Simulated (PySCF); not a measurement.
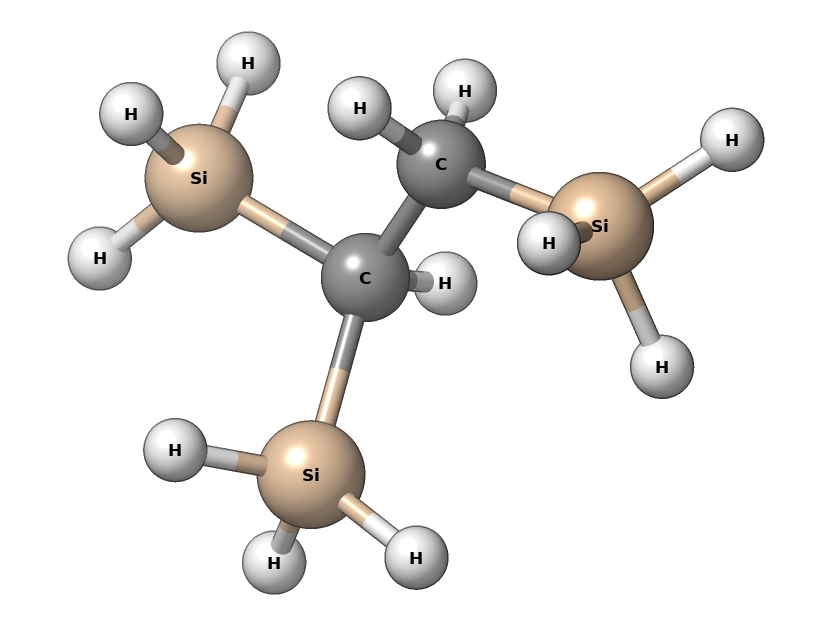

Ball-and-stick drawing of a structure.

Geometry: a frame of a GFN2-xTB molecular-dynamics simulation, not a minimum.

What is the molecular formula?

C2H12Si3, 17 atoms: 2 carbon, 12 hydrogen and 3 silicon.

Write the SMILES.

[SiH3]CC([SiH3])[SiH3]

Describe its rings.

It has no ring.

Name functional groups in it.

Among them: Si–H bond.

Count the bonded pairs by element.

9 Si–H, 3 C–Si, 3 C–H, 1 C–C.

The PBE0/pcSseg-1 NMR shielding run behind this (17 atoms in its input) needed 26 s on one thread of Arm Neoverse V1, with a peak memory of 0.78 GiB. The host was shared, so the time is rough.
